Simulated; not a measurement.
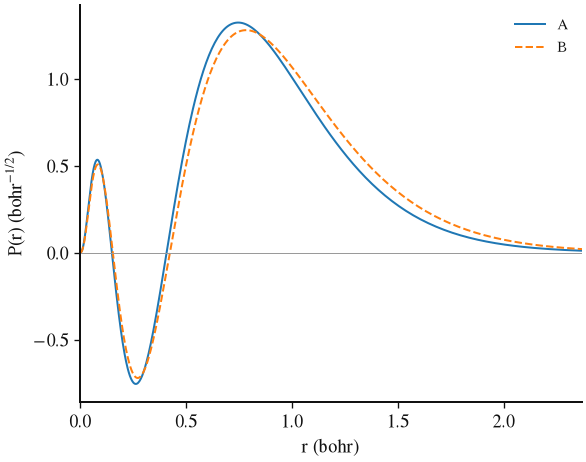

Two nuclei with the same 78 electrons, [Xe] 4f14 5d10, were computed: Pu¹⁶⁺; U¹⁴⁺. All numbers are computed, not measured: scalar-relativistic Kohn-Sham, LB94 model potential, spin-unpolarised, spherical densities, finite nucleus (the in-house radial solver).

The plot shows P(r) = r R(r) of the 5d orbital in both runs (large components where relativistic).

**Assign A and B.**

A is Pu¹⁶⁺ (⟨r⟩ = 0.799 bohr, eigenvalue −395.5 eV); B is U¹⁴⁺ (⟨r⟩ = 0.846 bohr, eigenvalue −328.6 eV). The larger nuclear charge pulls the orbital in.

Of two timed runs behind this, the shorter took 10 s of wall time and the longer 15 s, on one thread (processor not recorded).
